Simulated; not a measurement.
Molecular dynamics, with input and output: BH3O (part 1 of 5)

System: BH3O.
Method: RKS LDA/def2-TZVP.

It belongs to a series of runs on one base structure; here: dynamics from the highest image of the converged band. Figures and captions count atoms from 1; the log counts them from 0 in places.

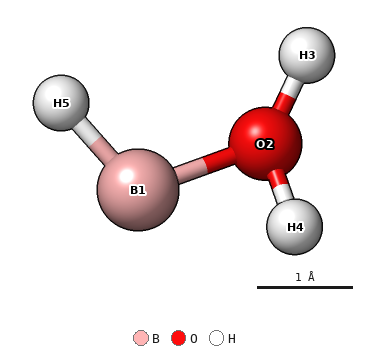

Figure 1. The input geometry (ball-and-stick view, seen at a tilt; atoms are numbered from 1 in the order of the input). Bond lengths as drawn: B–H 1.22 Å, B–O 1.48 Å and H–O 1.03 to 1.04 Å.

### Key numbers

```tsv
quantity	value
outcome	finished
mean temperature over the second half	5199 K
trajectory	200 steps, 100 fs
ensemble	nve
temperature in the input	100.0 K
time step	0.5 fs
potential energy (last step)	−2748.0568 eV
mean-field energy (last step)	−2748.0568 eV
largest force (length of the vector) (last step)	6.147 eV/Å
hardware	2 threads of Arm Neoverse V2, 24 GiB of memory available, shared host
wall time	60 s (CPU time 1.8 min)
peak memory	0.096 GiB
```

### Notes

So short a trajectory is not equilibrated.

### Input
```yaml
crystal:
  periodic: [false, false, false]
  atoms:
    - { symbol: B, position_ang: [0.058976, 0.076785, -0.431411] }
    - { symbol: O, position_ang: [0.610221, 0.088229, 0.942592] }
    - { symbol: H, position_ang: [0.27328, -0.265284, 1.847162] }
    - { symbol: H, position_ang: [1.50452, -0.080831, 0.438845] }
    - { symbol: H, position_ang: [-1.149499, -0.100298, -0.400588] }
basis:
  gaussian: { orbitals: def2-TZVP }
hamiltonian:
  xc: lda
md:
  timestep: 0.5
  n_steps: 200
  ensemble: nve
  temperature: 100.0
  initial_velocities: maxwell_boltzmann
  seed: 10195
```

Command:
```bash
dft run input.yaml --threads 2 --pin off --max-ram 3072MiB --backend cpu --events-out ev --progress --plain --runs-dir out
```

### The program's output
```
Engine: dft, aarch64-unknown-linux-gnu
Functional definition: SPW92
  exchange = slater_x
  correlation = pw_c
452 factors; their error is unknown
mean field evaluation 1: about -2741.1642 eV, gradient 4.9e1 eV
mean field evaluation 2: about -2728.6288 eV, gradient 8.6e1 eV
mean field evaluation 4: about -2745.6609 eV, gradient 1.2e1 eV
mean field evaluation 8: about -2746.1157 eV, gradient 1.1e-1 eV
mean field evaluation 16: about -2746.1081 eV, gradient 8.4e-5 eV
mean field -2746.10806922 eV, -100.9176101650 hartree, gradient 1.2e-5 eV, S^2 0.000000; 0 other end points of the search recorded, 0 dependent functions left out
the calculation of the forces begins
reference -2746.10810074 eV, -100.9176113232 hartree; 8, 8 occupied and 72, 72 virtual orbitals, 452 factors
md step     0: t =     0.00 fs  T =   100.0 K  F+E_penalty+E_count = -2746.10806922 eV  E_kin = 0.038778 eV  conserved = -2746.06929122 eV  (27 SCF iters)
these checks for a lower state are left out or cut short: starts, cluster_reference, orbital_swaps, neighbouring_geometries, increment
452 factors; their error is unknown
mean field -2746.10685204 eV, -100.9175654345 hartree, gradient 1.2e-5 eV, S^2 0.000000; 0 other end points of the search recorded, 0 dependent functions left out
the calculation of the forces begins
reference -2746.10688358 eV, -100.9175665933 hartree; 8, 8 occupied and 72, 72 virtual orbitals, 452 factors
md step     1: t =     0.50 fs  T =    96.9 K  F+E_penalty+E_count = -2746.10685204 eV  E_kin = 0.037568 eV  conserved = -2746.06928425 eV  (30 SCF iters)
[... from here on the SCF iterations and repeated set-up lines of each step are left out, up to the last step ...]
md step     2: t =     1.00 fs  T =    87.8 K  F+E_penalty+E_count = -2746.10329475 eV  E_kin = 0.034059 eV  conserved = -2746.06923556 eV  (31 SCF iters)
md step     3: t =     1.50 fs  T =    74.9 K  F+E_penalty+E_count = -2746.09820750 eV  E_kin = 0.029054 eV  conserved = -2746.06915365 eV  (31 SCF iters)
md step     4: t =     2.00 fs  T =    61.5 K  F+E_penalty+E_count = -2746.09290021 eV  E_kin = 0.023838 eV  conserved = -2746.06906201 eV  (30 SCF iters)
md step     5: t =     2.50 fs  T =    51.1 K  F+E_penalty+E_count = -2746.08881283 eV  E_kin = 0.019820 eV  conserved = -2746.06899267 eV  (31 SCF iters)
md step     6: t =     3.00 fs  T =    46.6 K  F+E_penalty+E_count = -2746.08702550 eV  E_kin = 0.018053 eV  conserved = -2746.06897216 eV  (31 SCF iters)
md step     7: t =     3.50 fs  T =    48.6 K  F+E_penalty+E_count = -2746.08785790 eV  E_kin = 0.018850 eV  conserved = -2746.06900782 eV  (31 SCF iters)
md step     8: t =     4.00 fs  T =    55.9 K  F+E_penalty+E_count = -2746.09075812 eV  E_kin = 0.021674 eV  conserved = -2746.06908399 eV  (30 SCF iters)
md step     9: t =     4.50 fs  T =    65.4 K  F+E_penalty+E_count = -2746.09453776 eV  E_kin = 0.025367 eV  conserved = -2746.06917071 eV  (31 SCF iters)
md step    10: t =     5.00 fs  T =    73.7 K  F+E_penalty+E_count = -2746.09782575 eV  E_kin = 0.028587 eV  conserved = -2746.06923858 eV  (31 SCF iters)
md step    11: t =     5.50 fs  T =    78.0 K  F+E_penalty+E_count = -2746.09952229 eV  E_kin = 0.030252 eV  conserved = -2746.06927002 eV  (31 SCF iters)
md step    12: t =     6.00 fs  T =    76.9 K  F+E_penalty+E_count = -2746.09908110 eV  E_kin = 0.029819 eV  conserved = -2746.06926220 eV  (31 SCF iters)
md step    13: t =     6.50 fs  T =    70.5 K  F+E_penalty+E_count = -2746.09656937 eV  E_kin = 0.027346 eV  conserved = -2746.06922311 eV  (32 SCF iters)
md step    14: t =     7.00 fs  T =    60.3 K  F+E_penalty+E_count = -2746.09255609 eV  E_kin = 0.023390 eV  conserved = -2746.06916574 eV  (31 SCF iters)
md step    15: t =     7.50 fs  T =    48.5 K  F+E_penalty+E_count = -2746.08791552 eV  E_kin = 0.018812 eV  conserved = -2746.06910325 eV  (32 SCF iters)
md step    16: t =     8.00 fs  T =    37.6 K  F+E_penalty+E_count = -2746.08361958 eV  E_kin = 0.014573 eV  conserved = -2746.06904655 eV  (31 SCF iters)
md step    17: t =     8.50 fs  T =    29.8 K  F+E_penalty+E_count = -2746.08056071 eV  E_kin = 0.011557 eV  conserved = -2746.06900354 eV  (28 SCF iters)
md step    18: t =     9.00 fs  T =    26.9 K  F+E_penalty+E_count = -2746.07942056 eV  E_kin = 0.010441 eV  conserved = -2746.06897925 eV  (31 SCF iters)
md step    19: t =     9.50 fs  T =    29.9 K  F+E_penalty+E_count = -2746.08058511 eV  E_kin = 0.011609 eV  conserved = -2746.06897611 eV  (31 SCF iters)
md step    20: t =    10.00 fs  T =    39.0 K  F+E_penalty+E_count = -2746.08410335 eV  E_kin = 0.015109 eV  conserved = -2746.06899414 eV  (30 SCF iters)
md step    21: t =    10.50 fs  T =    53.3 K  F+E_penalty+E_count = -2746.08968849 eV  E_kin = 0.020658 eV  conserved = -2746.06903065 eV  (31 SCF iters)
md step    22: t =    11.00 fs  T =    71.4 K  F+E_penalty+E_count = -2746.09676588 eV  E_kin = 0.027686 eV  conserved = -2746.06907955 eV  (31 SCF iters)
md step    23: t =    11.50 fs  T =    91.4 K  F+E_penalty+E_count = -2746.10457693 eV  E_kin = 0.035446 eV  conserved = -2746.06913060 eV  (31 SCF iters)
md step    24: t =    12.00 fs  T =   111.4 K  F+E_penalty+E_count = -2746.11234895 eV  E_kin = 0.043180 eV  conserved = -2746.06916901 eV  (32 SCF iters)
md step    25: t =    12.50 fs  T =   129.9 K  F+E_penalty+E_count = -2746.11953208 eV  E_kin = 0.050355 eV  conserved = -2746.06917677 eV  (32 SCF iters)
md step    26: t =    13.00 fs  T =   146.8 K  F+E_penalty+E_count = -2746.12607871 eV  E_kin = 0.056942 eV  conserved = -2746.06913673 eV  (31 SCF iters)
md step    27: t =    13.50 fs  T =   164.2 K  F+E_penalty+E_count = -2746.13269869 eV  E_kin = 0.063659 eV  conserved = -2746.06903960 eV  (31 SCF iters)
md step    28: t =    14.00 fs  T =   185.9 K  F+E_penalty+E_count = -2746.14098410 eV  E_kin = 0.072093 eV  conserved = -2746.06889130 eV  (31 SCF iters)
md step    29: t =    14.50 fs  T =   218.1 K  F+E_penalty+E_count = -2746.15330099 eV  E_kin = 0.084587 eV  conserved = -2746.06871418 eV  (31 SCF iters)
md step    30: t =    15.00 fs  T =   267.9 K  F+E_penalty+E_count = -2746.17243675 eV  E_kin = 0.103899 eV  conserved = -2746.06853805 eV  (32 SCF iters)
md step    31: t =    15.50 fs  T =   342.4 K  F+E_penalty+E_count = -2746.20115035 eV  E_kin = 0.132769 eV  conserved = -2746.06838168 eV  (30 SCF iters)
md step    32: t =    16.00 fs  T =   447.8 K  F+E_penalty+E_count = -2746.24190223 eV  E_kin = 0.173666 eV  conserved = -2746.06823626 eV  (30 SCF iters)
md step    33: t =    16.50 fs  T =   590.4 K  F+E_penalty+E_count = -2746.29700738 eV  E_kin = 0.228944 eV  conserved = -2746.06806363 eV  (31 SCF iters)
md step    34: t =    17.00 fs  T =   777.3 K  F+E_penalty+E_count = -2746.36924150 eV  E_kin = 0.301430 eV  conserved = -2746.06781170 eV  (31 SCF iters)
md step    35: t =    17.50 fs  T =  1019.2 K  F+E_penalty+E_count = -2746.46267551 eV  E_kin = 0.395235 eV  conserved = -2746.06744004 eV  (31 SCF iters)
md step    36: t =    18.00 fs  T =  1331.7 K  F+E_penalty+E_count = -2746.58336687 eV  E_kin = 0.516422 eV  conserved = -2746.06694508 eV  (29 SCF iters)
md step    37: t =    18.50 fs  T =  1735.9 K  F+E_penalty+E_count = -2746.73952914 eV  E_kin = 0.673146 eV  conserved = -2746.06638333 eV  (30 SCF iters)
md step    38: t =    19.00 fs  T =  2256.3 K  F+E_penalty+E_count = -2746.94083522 eV  E_kin = 0.874944 eV  conserved = -2746.06589079 eV  (30 SCF iters)
md step    39: t =    19.50 fs  T =  2916.3 K  F+E_penalty+E_count = -2747.19656617 eV  E_kin = 1.130879 eV  conserved = -2746.06568685 eV  (30 SCF iters)
md step    40: t =    20.00 fs  T =  3730.2 K  F+E_penalty+E_count = -2747.51253504 eV  E_kin = 1.446502 eV  conserved = -2746.06603285 eV  (29 SCF iters)
md step    41: t =    20.50 fs  T =  4693.9 K  F+E_penalty+E_count = -2747.88733188 eV  E_kin = 1.820211 eV  conserved = -2746.06712136 eV  (29 SCF iters)
md step    42: t =    21.00 fs  T =  5777.5 K  F+E_penalty+E_count = -2748.30933777 eV  E_kin = 2.240394 eV  conserved = -2746.06894363 eV  (28 SCF iters)
md step    43: t =    21.50 fs  T =  6924.3 K  F+E_penalty+E_count = -2748.75632970 eV  E_kin = 2.685088 eV  conserved = -2746.07124214 eV  (27 SCF iters)
md step    44: t =    22.00 fs  T =  8058.3 K  F+E_penalty+E_count = -2749.19846811 eV  E_kin = 3.124837 eV  conserved = -2746.07363134 eV  (27 SCF iters)
md step    45: t =    22.50 fs  T =  9097.2 K  F+E_penalty+E_count = -2749.60348456 eV  E_kin = 3.527729 eV  conserved = -2746.07575537 eV  (28 SCF iters)
md step    46: t =    23.00 fs  T =  9966.3 K  F+E_penalty+E_count = -2749.94209429 eV  E_kin = 3.864744 eV  conserved = -2746.07735024 eV  (27 SCF iters)
md step    47: t =    23.50 fs  T = 10609.6 K  F+E_penalty+E_count = -2750.19243756 eV  E_kin = 4.114201 eV  conserved = -2746.07823703 eV  (27 SCF iters)
md step    48: t =    24.00 fs  T = 10997.7 K  F+E_penalty+E_count = -2750.34305090 eV  E_kin = 4.264702 eV  conserved = -2746.07834875 eV  (27 SCF iters)
md step    49: t =    24.50 fs  T = 11129.2 K  F+E_penalty+E_count = -2750.39351368 eV  E_kin = 4.315685 eV  conserved = -2746.07782863 eV  (28 SCF iters)
md step    50: t =    25.00 fs  T = 11023.9 K  F+E_penalty+E_count = -2750.35182715 eV  E_kin = 4.274853 eV  conserved = -2746.07697430 eV  (28 SCF iters)
md step    51: t =    25.50 fs  T = 10711.8 K  F+E_penalty+E_count = -2750.22984529 eV  E_kin = 4.153834 eV  conserved = -2746.07601127 eV  (28 SCF iters)
md step    52: t =    26.00 fs  T = 10225.1 K  F+E_penalty+E_count = -2750.04006260 eV  E_kin = 3.965088 eV  conserved = -2746.07497436 eV  (28 SCF iters)
md step    53: t =    26.50 fs  T =  9597.1 K  F+E_penalty+E_count = -2749.79537708 eV  E_kin = 3.721565 eV  conserved = -2746.07381223 eV  (28 SCF iters)
md step    54: t =    27.00 fs  T =  8865.1 K  F+E_penalty+E_count = -2749.51025047 eV  E_kin = 3.437713 eV  conserved = -2746.07253784 eV  (28 SCF iters)
md step    55: t =    27.50 fs  T =  8070.8 K  F+E_penalty+E_count = -2749.20094359 eV  E_kin = 3.129684 eV  conserved = -2746.07125944 eV  (28 SCF iters)
md step    56: t =    28.00 fs  T =  7256.9 K  F+E_penalty+E_count = -2748.88420356 eV  E_kin = 2.814090 eV  conserved = -2746.07011349 eV  (29 SCF iters)
md step    57: t =    28.50 fs  T =  6462.6 K  F+E_penalty+E_count = -2748.57528083 eV  E_kin = 2.506076 eV  conserved = -2746.06920492 eV  (26 SCF iters)
md step    58: t =    29.00 fs  T =  5718.9 K  F+E_penalty+E_count = -2748.28626361 eV  E_kin = 2.217681 eV  conserved = -2746.06858286 eV  (28 SCF iters)
md step    59: t =    29.50 fs  T =  5046.5 K  F+E_penalty+E_count = -2748.02517887 eV  E_kin = 1.956928 eV  conserved = -2746.06825112 eV  (30 SCF iters)
md step    60: t =    30.00 fs  T =  4455.2 K  F+E_penalty+E_count = -2747.79580258 eV  E_kin = 1.727620 eV  conserved = -2746.06818219 eV  (29 SCF iters)
md step    61: t =    30.50 fs  T =  3944.7 K  F+E_penalty+E_count = -2747.59800236 eV  E_kin = 1.529679 eV  conserved = -2746.06832349 eV  (30 SCF iters)
md step    62: t =    31.00 fs  T =  3506.9 K  F+E_penalty+E_count = -2747.42851955 eV  E_kin = 1.359924 eV  conserved = -2746.06859568 eV  (30 SCF iters)
md step    63: t =    31.50 fs  T =  3128.9 K  F+E_penalty+E_count = -2747.28220684 eV  E_kin = 1.213319 eV  conserved = -2746.06888775 eV  (30 SCF iters)
md step    64: t =    32.00 fs  T =  2797.2 K  F+E_penalty+E_count = -2747.15375838 eV  E_kin = 1.084691 eV  conserved = -2746.06906726 eV  (29 SCF iters)
md step    65: t =    32.50 fs  T =  2503.2 K  F+E_penalty+E_count = -2747.03972714 eV  E_kin = 0.970701 eV  conserved = -2746.06902597 eV  (30 SCF iters)
md step    66: t =    33.00 fs  T =  2247.0 K  F+E_penalty+E_count = -2746.94011318 eV  E_kin = 0.871356 eV  conserved = -2746.06875755 eV  (30 SCF iters)
md step    67: t =    33.50 fs  T =  2037.2 K  F+E_penalty+E_count = -2746.85838973 eV  E_kin = 0.789977 eV  conserved = -2746.06841224 eV  (29 SCF iters)
md step    68: t =    34.00 fs  T =  1885.1 K  F+E_penalty+E_count = -2746.79925760 eV  E_kin = 0.731020 eV  conserved = -2746.06823803 eV  (30 SCF iters)
md step    69: t =    34.50 fs  T =  1796.5 K  F+E_penalty+E_count = -2746.76505578 eV  E_kin = 0.696654 eV  conserved = -2746.06840162 eV  (30 SCF iters)
md step    70: t =    35.00 fs  T =  1765.3 K  F+E_penalty+E_count = -2746.75338218 eV  E_kin = 0.684541 eV  conserved = -2746.06884088 eV  (30 SCF iters)
md step    71: t =    35.50 fs  T =  1775.9 K  F+E_penalty+E_count = -2746.75797565 eV  E_kin = 0.688667 eV  conserved = -2746.06930840 eV  (30 SCF iters)
md step    72: t =    36.00 fs  T =  1812.1 K  F+E_penalty+E_count = -2746.77226540 eV  E_kin = 0.702709 eV  conserved = -2746.06955667 eV  (30 SCF iters)
md step    73: t =    36.50 fs  T =  1865.8 K  F+E_penalty+E_count = -2746.79299298 eV  E_kin = 0.723514 eV  conserved = -2746.06947902 eV  (30 SCF iters)
md step    74: t =    37.00 fs  T =  1941.1 K  F+E_penalty+E_count = -2746.82183728 eV  E_kin = 0.752719 eV  conserved = -2746.06911784 eV  (30 SCF iters)
md step    75: t =    37.50 fs  T =  2053.3 K  F+E_penalty+E_count = -2746.86482236 eV  E_kin = 0.796227 eV  conserved = -2746.06859522 eV  (48 SCF iters)
md step    76: t =    38.00 fs  T =  2224.0 K  F+E_penalty+E_count = -2746.93047407 eV  E_kin = 0.862427 eV  conserved = -2746.06804662 eV  (30 SCF iters)
md step    77: t =    38.50 fs  T =  2476.0 K  F+E_penalty+E_count = -2747.02772663 eV  E_kin = 0.960135 eV  conserved = -2746.06759180 eV  (29 SCF iters)
md step    78: t =    39.00 fs  T =  2828.3 K  F+E_penalty+E_count = -2747.16408065 eV  E_kin = 1.096746 eV  conserved = -2746.06733447 eV  (29 SCF iters)
md step    79: t =    39.50 fs  T =  3292.3 K  F+E_penalty+E_count = -2747.34407030 eV  E_kin = 1.276691 eV  conserved = -2746.06737944 eV  (30 SCF iters)
md step    80: t =    40.00 fs  T =  3868.1 K  F+E_penalty+E_count = -2747.56782732 eV  E_kin = 1.499966 eV  conserved = -2746.06786124 eV  (30 SCF iters)
md step    81: t =    40.50 fs  T =  4539.6 K  F+E_penalty+E_count = -2747.82936720 eV  E_kin = 1.760385 eV  conserved = -2746.06898239 eV  (29 SCF iters)
md step    82: t =    41.00 fs  T =  5268.4 K  F+E_penalty+E_count = -2748.11404902 eV  E_kin = 2.042973 eV  conserved = -2746.07107623 eV  (29 SCF iters)
md step    83: t =    41.50 fs  T =  5982.4 K  F+E_penalty+E_count = -2748.39447726 eV  E_kin = 2.319855 eV  conserved = -2746.07462254 eV  (28 SCF iters)
md step    84: t =    42.00 fs  T =  6563.0 K  F+E_penalty+E_count = -2748.62497826 eV  E_kin = 2.545013 eV  conserved = -2746.07996491 eV  (28 SCF iters)
md step    85: t =    42.50 fs  T =  6842.8 K  F+E_penalty+E_count = -2748.73959417 eV  E_kin = 2.653491 eV  conserved = -2746.08610314 eV  (28 SCF iters)
md step    86: t =    43.00 fs  T =  6662.0 K  F+E_penalty+E_count = -2748.67158562 eV  E_kin = 2.583386 eV  conserved = -2746.08819938 eV  (28 SCF iters)
md step    87: t =    43.50 fs  T =  6053.9 K  F+E_penalty+E_count = -2748.42521178 eV  E_kin = 2.347598 eV  conserved = -2746.07761329 eV  (28 SCF iters)
md step    88: t =    44.00 fs  T =  5480.8 K  F+E_penalty+E_count = -2748.18099501 eV  E_kin = 2.125364 eV  conserved = -2746.05563124 eV  (27 SCF iters)
md step    89: t =    44.50 fs  T =  5664.0 K  F+E_penalty+E_count = -2748.24458679 eV  E_kin = 2.196401 eV  conserved = -2746.04818613 eV  (28 SCF iters)
md step    90: t =    45.00 fs  T =  6811.1 K  F+E_penalty+E_count = -2748.70992206 eV  E_kin = 2.641210 eV  conserved = -2746.06871245 eV  (27 SCF iters)
md step    91: t =    45.50 fs  T =  8287.3 K  F+E_penalty+E_count = -2749.30411010 eV  E_kin = 3.213656 eV  conserved = -2746.09045429 eV  (28 SCF iters)
md step    92: t =    46.00 fs  T =  9327.2 K  F+E_penalty+E_count = -2749.71208063 eV  E_kin = 3.616891 eV  conserved = -2746.09518972 eV  (27 SCF iters)
md step    93: t =    46.50 fs  T =  9653.5 K  F+E_penalty+E_count = -2749.83241377 eV  E_kin = 3.743418 eV  conserved = -2746.08899572 eV  (26 SCF iters)
md step    94: t =    47.00 fs  T =  9397.3 K  F+E_penalty+E_count = -2749.72494543 eV  E_kin = 3.644086 eV  conserved = -2746.08085964 eV  (27 SCF iters)
md step    95: t =    47.50 fs  T =  8809.8 K  F+E_penalty+E_count = -2749.49078760 eV  E_kin = 3.416273 eV  conserved = -2746.07451509 eV  (27 SCF iters)
md step    96: t =    48.00 fs  T =  8105.7 K  F+E_penalty+E_count = -2749.21372477 eV  E_kin = 3.143238 eV  conserved = -2746.07048666 eV  (27 SCF iters)
md step    97: t =    48.50 fs  T =  7425.7 K  F+E_penalty+E_count = -2748.94792615 eV  E_kin = 2.879539 eV  conserved = -2746.06838709 eV  (26 SCF iters)
md step    98: t =    49.00 fs  T =  6842.4 K  F+E_penalty+E_count = -2748.72112111 eV  E_kin = 2.653363 eV  conserved = -2746.06775830 eV  (27 SCF iters)
md step    99: t =    49.50 fs  T =  6375.3 K  F+E_penalty+E_count = -2748.54034066 eV  E_kin = 2.472204 eV  conserved = -2746.06813652 eV  (28 SCF iters)
md step   100: t =    50.00 fs  T =  6007.0 K  F+E_penalty+E_count = -2748.39838730 eV  E_kin = 2.329389 eV  conserved = -2746.06899876 eV  (29 SCF iters)
md step   101: t =    50.50 fs  T =  5702.7 K  F+E_penalty+E_count = -2748.28126172 eV  E_kin = 2.211400 eV  conserved = -2746.06986131 eV  (30 SCF iters)
md step   102: t =    51.00 fs  T =  5427.5 K  F+E_penalty+E_count = -2748.17511416 eV  E_kin = 2.104687 eV  conserved = -2746.07042720 eV  (29 SCF iters)
md step   103: t =    51.50 fs  T =  5157.4 K  F+E_penalty+E_count = -2748.07059184 eV  E_kin = 1.999944 eV  conserved = -2746.07064771 eV  (30 SCF iters)
md step   104: t =    52.00 fs  T =  4881.8 K  F+E_penalty+E_count = -2747.96370754 eV  E_kin = 1.893065 eV  conserved = -2746.07064304 eV  (30 SCF iters)
md step   105: t =    52.50 fs  T =  4599.9 K  F+E_penalty+E_count = -2747.85428854 eV  E_kin = 1.783734 eV  conserved = -2746.07055480 eV  (30 SCF iters)
md step   106: t =    53.00 fs  T =  4315.8 K  F+E_penalty+E_count = -2747.74403315 eV  E_kin = 1.673594 eV  conserved = -2746.07043929 eV  (30 SCF iters)
md step   107: t =    53.50 fs  T =  4036.8 K  F+E_penalty+E_count = -2747.63564662 eV  E_kin = 1.565382 eV  conserved = -2746.07026445 eV  (30 SCF iters)
md step   108: t =    54.00 fs  T =  3773.2 K  F+E_penalty+E_count = -2747.53313178 eV  E_kin = 1.463153 eV  conserved = -2746.06997842 eV  (29 SCF iters)
md step   109: t =    54.50 fs  T =  3540.0 K  F+E_penalty+E_count = -2747.44232420 eV  E_kin = 1.372750 eV  conserved = -2746.06957393 eV  (27 SCF iters)
md step   110: t =    55.00 fs  T =  3356.8 K  F+E_penalty+E_count = -2747.37079883 eV  E_kin = 1.301693 eV  conserved = -2746.06910544 eV  (29 SCF iters)
md step   111: t =    55.50 fs  T =  3244.8 K  F+E_penalty+E_count = -2747.32692691 eV  E_kin = 1.258263 eV  conserved = -2746.06866433 eV  (29 SCF iters)
md step   112: t =    56.00 fs  T =  3223.7 K  F+E_penalty+E_count = -2747.31843122 eV  E_kin = 1.250086 eV  conserved = -2746.06834561 eV  (29 SCF iters)
md step   113: t =    56.50 fs  T =  3307.8 K  F+E_penalty+E_count = -2747.35091540 eV  E_kin = 1.282688 eV  conserved = -2746.06822748 eV  (30 SCF iters)
```
